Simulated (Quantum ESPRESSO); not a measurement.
# The band structure of BiSCl

A single layer of BiSCl with a hexagonal cell, 3.5 Å from its lowest to its highest nuclei; a = 3.927 Å in the plane. The bands below were computed with PBE and spin–orbit coupling in Quantum ESPRESSO (a plane-wave cutoff of 1034 eV). Dots are the computed points. Zero is the top of the valence band.

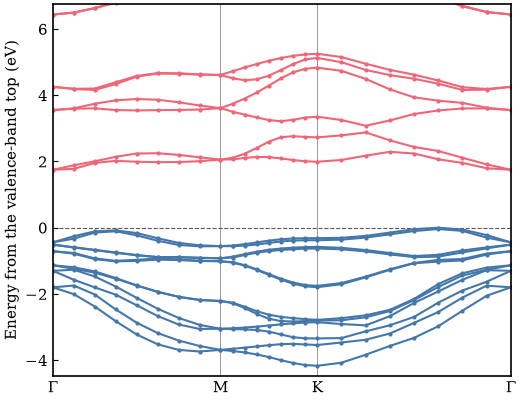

**Where on the path is the highest filled state?** Between Γ and K (about 38 % of the way from Γ).

**Where is the bottom of the conduction band?** At Γ.

**Is the gap on this path direct, and how large is it?** Indirect, 1.75 eV; the smallest vertical gap is 2.01 eV.

PBE as a rule gives too small a gap, so the measured one is probably larger.

Measured cost of this study's runs, whether or not they are used above (Quantum ESPRESSO's pw.x, PBE, spin-orbit, BiSCl, 3 atoms, cutoff 76 Ry), all on 4 MPI ranks of Arm Neoverse V2, shared host:

| run | k-mesh | wall time |
| --- | --- | --- |
| SCF | 9×9×1 | 89 s |
| bands at fixed density | – | 66 s |

Each time is that of one step. Some steps read the files of earlier runs, which need not all be listed here.

[This study's Quantum ESPRESSO runs used version 7.5.]
